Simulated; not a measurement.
**Structural relaxation of Ge(100) slab, H on both faces (128 atoms)**

How does Ge(100) slab, H on both faces (128 atoms) relax, and what do bonds, charges and levels look like afterwards?

Calculated with an electronic-structure code; Kohn-Sham DFT, PBE, PAW (set soft_2), plane waves.

## 1. The starting structure

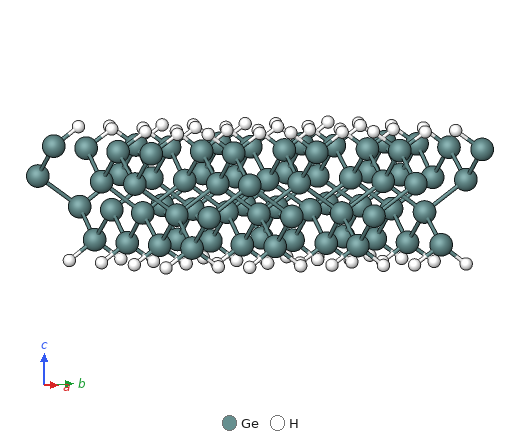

Start, viewed from the side, with the c axis up; germanium teal, hydrogen white. Some periodic images of atoms are drawn too.

The cell holds 128 atoms: 64 Ge and 64 H. Its edges and angles: a = 16.003 Å, b = 16.003 Å, c = 18.010 Å, α = 90.0°, β = 90.0°, γ = 90.0°. It derives from Ge (diamond-structure). Diamond-structure Ge (a = 5.658 Å), (100) slab of 4 atomic planes, 4 x 4 surface cells, H on the broken bonds of both faces, 12 Å of vacuum; displaced by a Gaussian of 0.02 Å. Regions: slab, 64 atoms (64 Ge); hydrogen, 64 atoms (64 H). Vacuum lies along c.

Before any run, some limits are plain. Only the Γ point is sampled, in a cell whose shortest periodic width is 16 Å.

## 2. Single point at the start

A single point comes first, to see the forces before anything moves.

File input.yaml:

```yaml
crystal:
  lattice:
    - [16.00324, 0.0, 0.0]
    - [0.0, 16.00324, 0.0]
    - [0.0, 0.0, 18.01019]
  atoms:
    - { symbol: Ge, position: [0.12522, 0.12382, 0.38209] }
    - { symbol: Ge, position: [0.00048, 0.12746, 0.46122] }
    - { symbol: Ge, position: [0.00148, 0.24953, 0.541] }
    - { symbol: Ge, position: [0.12959, 0.99861, 0.61756] }
    - { symbol: Ge, position: [0.12529, 0.37449, 0.37989] }
    - { symbol: Ge, position: [0.00097, 0.37698, 0.46183] }
    - { symbol: Ge, position: [0.00285, 0.49898, 0.54022] }
    - { symbol: Ge, position: [0.12498, 0.24941, 0.61761] }
    - { symbol: Ge, position: [0.12683, 0.62878, 0.38097] }
    - { symbol: Ge, position: [0.00119, 0.62524, 0.46007] }
    - { symbol: Ge, position: [0.0022, 0.75118, 0.53983] }
    - { symbol: Ge, position: [0.12543, 0.50172, 0.61901] }
    - { symbol: Ge, position: [0.12894, 0.87447, 0.38168] }
    - { symbol: Ge, position: [0.00351, 0.87389, 0.46104] }
    - { symbol: Ge, position: [0.00377, 0.99967, 0.53923] }
    - { symbol: Ge, position: [0.12746, 0.74974, 0.61532] }
    - { symbol: Ge, position: [0.37485, 0.12477, 0.38125] }
    - { symbol: Ge, position: [0.25094, 0.12637, 0.46035] }
    - { symbol: Ge, position: [0.25133, 0.24767, 0.53833] }
    - { symbol: Ge, position: [0.3775, 0.99946, 0.61949] }
    - { symbol: Ge, position: [0.37701, 0.37659, 0.38324] }
    - { symbol: Ge, position: [0.25116, 0.37192, 0.4595] }
    - { symbol: Ge, position: [0.25275, 0.4996, 0.53925] }
    - { symbol: Ge, position: [0.37636, 0.25186, 0.61921] }
    - { symbol: Ge, position: [0.3766, 0.62517, 0.38234] }
    - { symbol: Ge, position: [0.25136, 0.62489, 0.46126] }
    - { symbol: Ge, position: [0.25349, 0.74772, 0.53852] }
    - { symbol: Ge, position: [0.37753, 0.49698, 0.61764] }
    - { symbol: Ge, position: [0.37778, 0.873, 0.38284] }
    - { symbol: Ge, position: [0.2534, 0.87692, 0.46222] }
    - { symbol: Ge, position: [0.25182, 0.9973, 0.5385] }
    - { symbol: Ge, position: [0.3754, 0.75014, 0.61754] }
    [... 90 atom lines left out ...]
    - { symbol: H, position: [0.87825, 0.57732, 0.66702] }
    - { symbol: H, position: [0.87732, 0.42247, 0.6671] }
    - { symbol: H, position: [0.87432, 0.79756, 0.33252] }
    - { symbol: H, position: [0.87865, 0.95184, 0.33332] }
    - { symbol: H, position: [0.87873, 0.67175, 0.66718] }
    - { symbol: H, position: [0.87566, 0.82915, 0.66488] }
kpoints:
  mp_grid: { grid: [1, 1, 1] }
hamiltonian:
  xc: pbe
scf:
  occupations: { method: fixed }
output:
  forces: true
  populations: intrinsic
  dos:
    method: { smearing: { sigma: 0.15 } }
    de: 0.1
    projected:
      site_lists:
        Ge: [Ge]
        H: [H]
        slab: [0, 1, 2, 3, 4, 5, 6, 7, 8, 9, 10, 11, 12, 13, 14, 15, 16, 17, 18, 19, 20, 21, 22, 23, 24, 25, 26, 27, 28, 29, 30, 31, 32, 33, 34, 35, 36, 37, 38, 39, 40, 41, 42, 43, 44, 45, 46, 47, 48, 49, 50, 51, 52, 53, 54, 55, 56, 57, 58, 59, 60, 61, 62, 63]
        hydrogen: [64, 65, 66, 67, 68, 69, 70, 71, 72, 73, 74, 75, 76, 77, 78, 79, 80, 81, 82, 83, 84, 85, 86, 87, 88, 89, 90, 91, 92, 93, 94, 95, 96, 97, 98, 99, 100, 101, 102, 103, 104, 105, 106, 107, 108, 109, 110, 111, 112, 113, 114, 115, 116, 117, 118, 119, 120, 121, 122, 123, 124, 125, 126, 127]
  eigenvalues: true
```

Run with:

```console
$ dft run input.yaml --threads 8 --pin off --max-ram 15872MiB --backend cpu --events-out ev --progress --plain --runs-dir out
```

Numbers of over 12 decimals in the logs are rounded to 6 here.

Log:

```text
Engine: dft, aarch64-unknown-linux-gnu
Pseudopotentials: kind: paw
Pseudopotential: Ge, paw, valence charge 14, recommended cutoff 420 eV (normal), Ge.paw
Pseudopotential: H, paw, valence charge 1, recommended cutoff 420 eV (normal), H.paw
[... 5 lines on functional and potentials left out ...]
Crystal: 128 atoms, lattice volume = 4612.476 Å³
Basis set: ecut = 420 eV, 90141 PW (Γ), exchange–correlation on 216×216×250 points (8 copies of the dense FFT grid, shifted against one another)
Bands: 608, of which v1, the nominal top of the filled ones, is band 480 counted from 1 (479 counted from 0)
Symmetry: 1 space group operations
Space group: P1 (ITA 1), of the structure as read, at distance tolerance 1.7e-4 Å
k-points: 1
[... 5 lines on functional and potentials left out ...]
Initial density: superposition of atomic densities (neutral atoms: chi_scale 0, normalization atom), corrected by the library's trained network
Initial wavefunctions: pseudopotential atomic-orbital guess
Functional: x = pbe(κ = 0.804, μ = 0.219515), c = pbe(β = 0.066725)
SCF iter   1: F=—  HF=-275870.613829 eV  |F-HF|=—  |Δ(HF+E_count)|=         —  Δρ=1.21e-3  dr2=2.66e-1  ethr=1.77e-3  ⟨swp⟩=5.0  Hψ=1892  notcnv=0  defer=121
preconditioner: auto → Resta (q_TF=auto, 2.100 Å⁻¹)  ε∞=1.6  [insulator: Δε(μ)=1.791 eV  Ē_g=21.947 eV  n_scr=708 (ndim 8)  ℏωp=16.9 eV  f_vac=0.576  ε∞_Penn≈1.6  vacuum switching on, ρ_ref=3.5e-2 e/Å³]
SCF iter   2: F=—  HF=-275870.596791 eV  |F-HF|=—  |Δ(HF+E_count)|=   1.70e-2  Δρ=9.22e-4  dr2=6.47e-2  ethr=2.77e-5  ⟨swp⟩=4.0  Hψ=1303  notcnv=0  defer=126
SCF iter   3: F=—  HF=-275870.596109 eV  |F-HF|=—  |Δ(HF+E_count)|=   6.82e-4  Δρ=4.42e-4  dr2=9.56e-3  ethr=6.74e-6  ⟨swp⟩=3.0  Hψ=616  notcnv=0  defer=126
SCF iter   4: F=—  HF=-275870.603200 eV  |F-HF|=—  |Δ(HF+E_count)|=   7.09e-3  Δρ=1.59e-4  dr2=7.00e-3  ethr=9.96e-7  ⟨swp⟩=3.0  Hψ=970  notcnv=0  defer=126
SCF iter   5: F=—  HF=-275870.602529 eV  |F-HF|=—  |Δ(HF+E_count)|=   6.71e-4  Δρ=5.89e-5  dr2=1.21e-4  ethr=7.29e-7  ⟨swp⟩=2.0  Hψ=598  notcnv=0  defer=126
SCF iter   6: F=—  HF=-275870.602549 eV  |F-HF|=—  |Δ(HF+E_count)|=   2.00e-5  Δρ=2.29e-5  dr2=6.46e-5  ethr=1.26e-8  ⟨swp⟩=2.0  Hψ=970  notcnv=0  defer=118
SCF iter   7: F=—  HF=-275870.602879 eV  |F-HF|=—  |Δ(HF+E_count)|=   3.30e-4  Δρ=1.01e-5  dr2=1.64e-5  ethr=6.73e-9  ⟨swp⟩=2.0  Hψ=707  notcnv=0  defer=118
SCF iter   8: F=—  HF=-275870.602878 eV  |F-HF|=—  |Δ(HF+E_count)|=   1.41e-6  Δρ=5.22e-6  dr2=1.96e-6  ethr=1.71e-9  ⟨swp⟩=3.0  Hψ=935  notcnv=0  defer=118
SCF iter   9: F=—  HF=-275870.602880 eV  |F-HF|=—  |Δ(HF+E_count)|=   2.05e-6  Δρ=1.99e-6  dr2=4.57e-7  ethr=2.04e-10  ⟨swp⟩=2.0  Hψ=650  notcnv=0  defer=118
SCF iter  10: F=-275870.602880 eV  HF=-275870.602880 eV  |F-HF|=2.58e-8  |Δ(HF+E_count)|=   3.26e-7  Δρ=7.42e-7  dr2=5.03e-8  ethr=1.04e-11  ⟨swp⟩=17.0  Hψ=3382  notcnv=0
SCF 1 converged in 10 iterations: F = -275870.602880 eV  dr2 = 5.03e-8
  greatest PAW one-centre occupation: 0.998 electrons in one spin orbital (limit 2), on the Ge atom at site 36 (counted from 0), in its partial waves of l = 2
SCF converged after 10 iterations
Free energy (F): -275870.602880 eV
Harris-Foulkes:  -275870.602880 eV  (|F-HF|=2.58e-8)
Internal energy: -275870.602880 eV  (E = F + TS)
E sigma→0 (E₀):  -275870.602880 eV
Fermi energy:    -0.594336 eV
--- Per-component energies (eV) ---
  E_band       = -17313.785548
  E_kinetic    = 8017.924268
  E_local      = -595212.340528  (includes V_loc(G=0)·N_el)
  E_nonlocal   = 26946.090357
  E_hartree    = 283986.764765
  E_xc         = -5403.872751
  E_vxc        = -4867.208799  (∫ρ·V_xc dr)
  E_paw        = -129360.932556  (= ΣΔE_a)
  E_vpaw       = -20171.717867  (= ΣTr[D̂ρ^β])
  E_aug_tail   = -0.059533  (compensation charges beyond the density's cutoff)
  E_ewald      = 135155.823097
  E_smearing   = -0.000000  (= −TS)
  E_closure    = -0.000000  (closes the sum)
  Σ components = -275870.602880   (vs F -275870.602880, Δ=0.00e0)
--- Forces (eV/Å), atoms counted from 1 ---
  atom   1  Ge     0.03578285     0.22169207     0.34489435
  atom   2  Ge     0.22945758    -0.51179694    -0.06403552
  atom   3  Ge    -0.19522632     0.44530272    -0.21173582
  atom   4  Ge    -0.38379777     0.08350364    -0.90107802
  atom   5  Ge     0.04379333     0.59348476     1.60329907
  atom   6  Ge     0.22525534    -0.57290866    -0.25312039
  atom   7  Ge    -0.00527699     0.53044159    -0.08816322
  atom   8  Ge     0.40971331    -0.31598727    -0.18181625
  atom   9  Ge    -0.07731054    -1.39002832     1.16399939
  atom  10  Ge     0.12413429     0.07769941     0.11380765
  atom  11  Ge    -0.28152641    -0.31646688     0.02564777
  atom  12  Ge     0.52781974    -0.74298953    -0.68739820
  atom  13  Ge    -0.06830867     0.21084083     0.49640736
  atom  14  Ge    -0.21949114     0.27410528    -0.44749235
[...]
atom 127  H     -0.03488064     0.41813915     0.03879988
  atom 128  H     -0.01217926     0.47484963     0.65157871
  max |Σ_I F_I| component: 9.65e-5 eV/Å
--- Band table (eV) ---
  k-point 0: bands = ["-24.6342", "-24.6046", "-24.6031", "-24.5847", [... 592 levels ...], "5.4019", "5.4194", "5.4302", "5.4810", "5.5762", "5.5948", "5.6073", "5.6248", "5.6384", "5.6504", "5.6611", "5.6684"]
--- intrinsic populations: 128 sites ---
  site symbol       q [e]
     0     Ge     13.8726
     1     Ge     14.0253
     2     Ge     14.0233
[...]
127      H      1.0525
  spilling = -0.000000 (of n_electrons = 960.000000)
```

Wall time 65 s (8 threads of Arm Neoverse V2, shared host); peak memory 6.3 GiB.

Read from the output:

```yaml
free_energy: -275870.6029 eV
free_energy_per_atom: -2155.2391 eV/atom
scf_cycles: 10
r_m_s_force_component: 0.3908 eV/Å
longest_force: 1.815 eV/Å
fermi_energy: -0.5943 eV
spacing_of_highest_filled_and_lowest_empty_level: 1.763 eV
```

The r.m.s. force component of 0.39 eV/Å sets the starting point.

Length of the force by element:

| element | coordination | atoms | mean length of the force (eV/Å) | spread | least | most |
| --- | --- | --- | --- | --- | --- | --- |
| Ge | all | 64 | 0.715 | 0.375 | 0.165 | 1.81 |
| H | all | 64 | 0.442 | 0.264 | 0.0944 | 1.25 |

## 3. Relaxation

With the cell held, the atoms are moved downhill towards a nearby minimum.

input.yaml, the sections that differ from step 2:

```yaml
output:
  forces: true
relax:
  f_tol: 0.05
  max_steps: 118
# crystal, kpoints, hamiltonian, scf: as in step 2
```

Log:

```text
[...]
Crystal: 128 atoms, lattice volume = 4612.476 Å³
Basis set: ecut = 420 eV, 90141 PW (Γ), exchange–correlation on 216×216×250 points (8 copies of the dense FFT grid, shifted against one another)
Bands: 608, of which v1, the nominal top of the filled ones, is band 480 counted from 1 (479 counted from 0)
Symmetry: 1 space group operations
[...]
k-points: 1
[...]
SCF iter   1: F=—  HF=-275870.616101 eV  |F-HF|=—  |Δ(HF+E_count)|=         —  Δρ=1.21e-3  dr2=2.63e-1  ethr=1.77e-3  ⟨swp⟩=5.0  Hψ=1703  notcnv=0  defer=125
[...]
SCF iter   7: F=-275870.602866 eV  HF=-275870.602880 eV  |F-HF|=1.36e-5  |Δ(HF+E_count)|=   1.69e-5  Δρ=1.02e-5  dr2=1.82e-5  ethr=6.51e-9  ⟨swp⟩=4.0  Hψ=1261  notcnv=0
SCF 1 converged in 7 iterations: F = -275870.602866 eV  dr2 = 1.82e-5
[...]
relax step   1: F+E_penalty+E_count = -275870.60286615 eV  Δ(F+E_penalty+E_count) = +0.000e0 eV  max|allowed force component| = 1.603e0 eV/Å  Δτ_max = 0.0000 Å  (7 SCF iters, dr2 threshold 6.25e-5 eV, accepted)
[...]
relax step   2: F+E_penalty+E_count = -275871.72938132 eV  Δ(F+E_penalty+E_count) = -1.127e0 eV  max|allowed force component| = 4.538e-1 eV/Å  Δτ_max = 0.1921 Å  (7 SCF iters, dr2 threshold 1.00e-4 eV, accepted)
[...]
relax step   3: F+E_penalty+E_count = -275872.10284289 eV  Δ(F+E_penalty+E_count) = -3.735e-1 eV  max|allowed force component| = 3.744e-2 eV/Å  Δτ_max = 0.1011 Å  (7 SCF iters, dr2 threshold 1.29e-5 eV, accepted)
relax step   4: F+E_penalty+E_count = -275872.10284766 eV  Δ(F+E_penalty+E_count) = -4.773e-6 eV  max|allowed force component| = 3.751e-2 eV/Å  Δτ_max = 0.0000 Å  (5 SCF iters, accepted)
relax step   5: F+E_penalty+E_count = -275872.10654688 eV  Δ(F+E_penalty+E_count) = -3.699e-3 eV  max|allowed force component| = 2.462e-2 eV/Å  Δτ_max = 0.0104 Å  (7 SCF iters, accepted)
relax step   6: F+E_penalty+E_count = -275872.10947500 eV  Δ(F+E_penalty+E_count) = -2.928e-3 eV  max|allowed force component| = 2.537e-2 eV/Å  Δτ_max = 0.0169 Å  (7 SCF iters, accepted)
relax step   7: F+E_penalty+E_count = -275872.11779643 eV  Δ(F+E_penalty+E_count) = -8.321e-3 eV  max|allowed force component| = 4.841e-2 eV/Å  Δτ_max = 0.0551 Å  (8 SCF iters, accepted)
relax step   8: F+E_penalty+E_count = -275872.16714205 eV  Δ(F+E_penalty+E_count) = -4.935e-2 eV  max|allowed force component| = 2.101e-1 eV/Å  Δτ_max = 0.1953 Å  (10 SCF iters, accepted)
relax step   9: F+E_penalty+E_count = -275872.25821574 eV  Δ(F+E_penalty+E_count) = -9.107e-2 eV  max|allowed force component| = 4.384e-1 eV/Å  Δτ_max = 0.1908 Å  (6 SCF iters, dr2 threshold 4.41e-5 eV, accepted)
relax step  10: F+E_penalty+E_count = -275872.36789356 eV  Δ(F+E_penalty+E_count) = -1.097e-1 eV  max|allowed force component| = 6.392e-1 eV/Å  Δτ_max = 0.1582 Å  (6 SCF iters, dr2 threshold 1.00e-4 eV, accepted)
relax step  11: F+E_penalty+E_count = -275872.72954420 eV  Δ(F+E_penalty+E_count) = -3.617e-1 eV  max|allowed force component| = 6.623e-1 eV/Å  Δτ_max = 0.1986 Å  (7 SCF iters, dr2 threshold 1.00e-4 eV, accepted)
relax step  12: F+E_penalty+E_count = -275873.13763714 eV  Δ(F+E_penalty+E_count) = -4.081e-1 eV  max|allowed force component| = 4.734e-1 eV/Å  Δτ_max = 0.1953 Å  (7 SCF iters, dr2 threshold 1.00e-4 eV, accepted)
relax step  13: F+E_penalty+E_count = -275873.26549340 eV  Δ(F+E_penalty+E_count) = -1.279e-1 eV  max|allowed force component| = 5.122e-1 eV/Å  Δτ_max = 0.1929 Å  (7 SCF iters, dr2 threshold 1.00e-4 eV, accepted)
relax step  14: F+E_penalty+E_count = -275873.52506657 eV  Δ(F+E_penalty+E_count) = -2.596e-1 eV  max|allowed force component| = 7.352e-2 eV/Å  Δτ_max = 0.2000 Å  (6 SCF iters, dr2 threshold 1.00e-4 eV, accepted)
relax step  15: F+E_penalty+E_count = -275873.63107159 eV  Δ(F+E_penalty+E_count) = -1.060e-1 eV  max|allowed force component| = 3.224e-1 eV/Å  Δτ_max = 0.1951 Å  (10 SCF iters, accepted)
relax step  16: F+E_penalty+E_count = -275873.68526077 eV  Δ(F+E_penalty+E_count) = -5.419e-2 eV  max|allowed force component| = 4.712e-1 eV/Å  Δτ_max = 0.1951 Å  (8 SCF iters, dr2 threshold 6.50e-6 eV, accepted)
relax step  17: F+E_penalty+E_count = -275873.77795113 eV  Δ(F+E_penalty+E_count) = -9.269e-2 eV  max|allowed force component| = 4.259e-1 eV/Å  Δτ_max = 0.1126 Å  (6 SCF iters, dr2 threshold 1.00e-4 eV, accepted)
relax step  18: F+E_penalty+E_count = -275873.93567903 eV  Δ(F+E_penalty+E_count) = -1.577e-1 eV  max|allowed force component| = 4.195e-1 eV/Å  Δτ_max = 0.1950 Å  (6 SCF iters, dr2 threshold 1.00e-4 eV, accepted)
relax step  19: F+E_penalty+E_count = -275874.01162461 eV  Δ(F+E_penalty+E_count) = -7.595e-2 eV  max|allowed force component| = 4.533e-1 eV/Å  Δτ_max = 0.1915 Å  (6 SCF iters, dr2 threshold 1.00e-4 eV, accepted)
relax step  20: F+E_penalty+E_count = -275874.10504001 eV  Δ(F+E_penalty+E_count) = -9.342e-2 eV  max|allowed force component| = 5.031e-1 eV/Å  Δτ_max = 0.1769 Å  (6 SCF iters, dr2 threshold 1.00e-4 eV, accepted)
relax step  21: F+E_penalty+E_count = -275874.18943435 eV  Δ(F+E_penalty+E_count) = -8.439e-2 eV  max|allowed force component| = 2.873e-1 eV/Å  Δτ_max = 0.0917 Å  (6 SCF iters, dr2 threshold 1.00e-4 eV, accepted)
relax step  22: F+E_penalty+E_count = -275874.29578761 eV  Δ(F+E_penalty+E_count) = -1.064e-1 eV  max|allowed force component| = 2.434e-2 eV/Å  Δτ_max = 0.2000 Å  (7 SCF iters, dr2 threshold 2.69e-5 eV, accepted)
[...]
relax step  23: F+E_penalty+E_count = -275874.29579589 eV  Δ(F+E_penalty+E_count) = -8.278e-6 eV  max|allowed force component| = 2.435e-2 eV/Å  Δτ_max = 0.0000 Å  (5 SCF iters, accepted)
SCF converged after 5 iterations
Free energy (F): -275874.295796 eV
[...]
Internal energy: -275874.295796 eV  (E = F + TS)
E sigma→0 (E₀):  -275874.295796 eV
Fermi energy:    -0.760114 eV
[...]
--- Forces (eV/Å), atoms counted from 1 ---
  atom   1  Ge     0.00154763    -0.00610423    -0.00614562
  atom   2  Ge    -0.00384589    -0.00216393     0.00059197
  atom   3  Ge     0.00771474    -0.00731861    -0.00594873
  atom   4  Ge     0.00001464    -0.00297097     0.00455152
  atom   5  Ge     0.00215363     0.00665645     0.00007788
  atom   6  Ge     0.00159319    -0.00988856     0.00549270
  atom   7  Ge    -0.00777198     0.00666273     0.00836439
  atom   8  Ge    -0.00237257    -0.00587359     0.00593471
  atom   9  Ge    -0.00606019     0.00036100    -0.00547582
  atom  10  Ge     0.00771003     0.00045185    -0.00785779
  atom  11  Ge    -0.00545099     0.02246449     0.00064415
  atom  12  Ge     0.00532301     0.00398347     0.00199759
  atom  13  Ge    -0.01300192     0.01158146    -0.02057011
  atom  14  Ge    -0.00085643     0.00317280     0.00156162
[...]
atom 127  H     -0.00596466     0.01451319    -0.00351879
  atom 128  H      0.00261394    -0.01168559    -0.01956483
  max |Σ_I F_I| component: 3.25e-5 eV/Å
--- Relaxed structure (23 steps of the walk, 23 accepted, 0 SCFs on fresh bases) ---
  F+E_penalty+E_count = -275874.29579589 eV   max|allowed force component| = 2.435e-2 eV/Å
  atoms:
    - { symbol: Ge, position: [0.121320, 0.112799, 0.382314] }
    - { symbol: Ge, position: [-0.000978996, 0.144561, 0.459393] }
    - { symbol: Ge, position: [0.0017347, 0.274717, 0.532424] }
    - { symbol: Ge, position: [0.121888, 0.989536, 0.623480] }
[...]
- { symbol: H, position: [0.866103, 0.854287, 0.649154] }
```

Run time: 9.8 min. Hardware: 8 threads; peak memory 5.8 GiB.

Step by step (22 of 23):

| step | energy less that of the first step (eV) | largest force component (eV/Å) |
| --- | --- | --- |
| 1 | 0.0000 | 1.6032 |
| 2 | -1.1265 | 0.4538 |
| 3 | -1.5000 | 0.0374 |
| 4 | -1.5000 | 0.0375 |
| 5 | -1.5037 | 0.0246 |
| 6 | -1.5066 | 0.0254 |
| 7 | -1.5149 | 0.0484 |
| 8 | -1.5643 | 0.2101 |
| 9 | -1.6554 | 0.4384 |
| 10 | -1.7650 | 0.6392 |
| 11 | -2.1267 | 0.6623 |
| 13 | -2.6626 | 0.5122 |
| 14 | -2.9222 | 0.0735 |
| 15 | -3.0282 | 0.3224 |
| 16 | -3.0824 | 0.4712 |
| 17 | -3.1751 | 0.4259 |
| 18 | -3.3328 | 0.4195 |
| 19 | -3.4088 | 0.4533 |
| 20 | -3.5022 | 0.5031 |
| 21 | -3.5866 | 0.2873 |
| 22 | -3.6929 | 0.0243 |
| 23 | -3.6929 | 0.0243 |

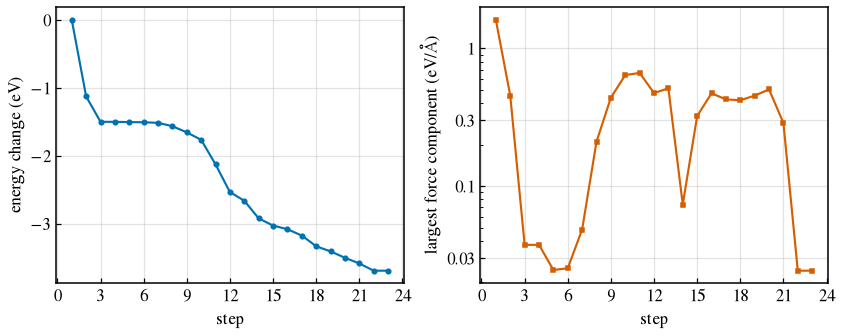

Energy and largest force along the relaxation.

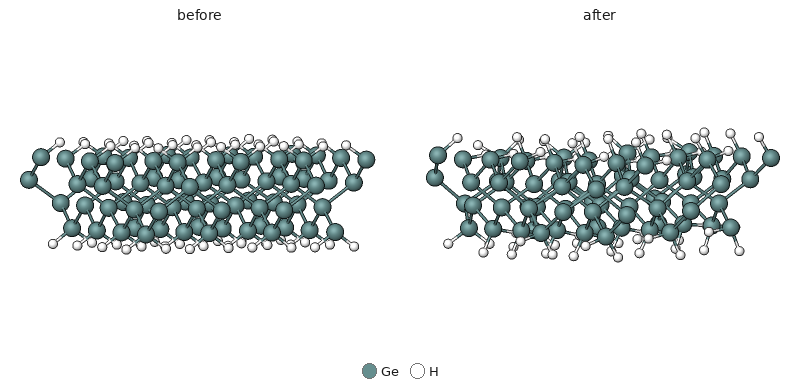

Before and after, at one scale.

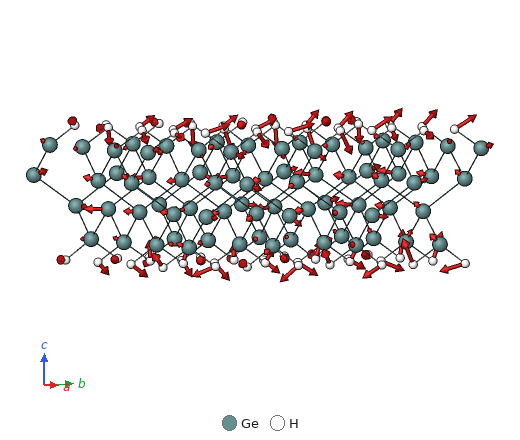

Displacements in the relaxation, exaggerated; the longest in the cell stands for 1.13 Å. Some periodic images of atoms are drawn too.

The atoms that moved most (Å):

```csv
atom,dx,dy,dz,length
H125,0.358,-0.527,0.934,1.130
H110,-0.081,0.372,1.025,1.093
H93,-0.155,0.168,0.988,1.014
H123,-0.243,0.522,-0.833,1.012
H108,0.044,0.304,-0.919,0.969
H124,0.260,0.857,0.271,0.936
H126,-0.140,-0.886,-0.264,0.935
H103,-0.166,0.374,-0.805,0.903
```

The relaxation changed the energy by -28.9 meV/atom, and atoms moved by 0.58 Å r.m.s., 1.1 Å at most.

[end of part 1 of 2]

[Logs are printed without paths, hosts, clocks, repeated set-up lines and the standing remarks that a program may print on its own settings, such as how far it seeks lower states.]

[Hosts, paths, dates, database ids (printed as entryN), source tags and the programs' standing remarks are cut or masked in the printed files.]
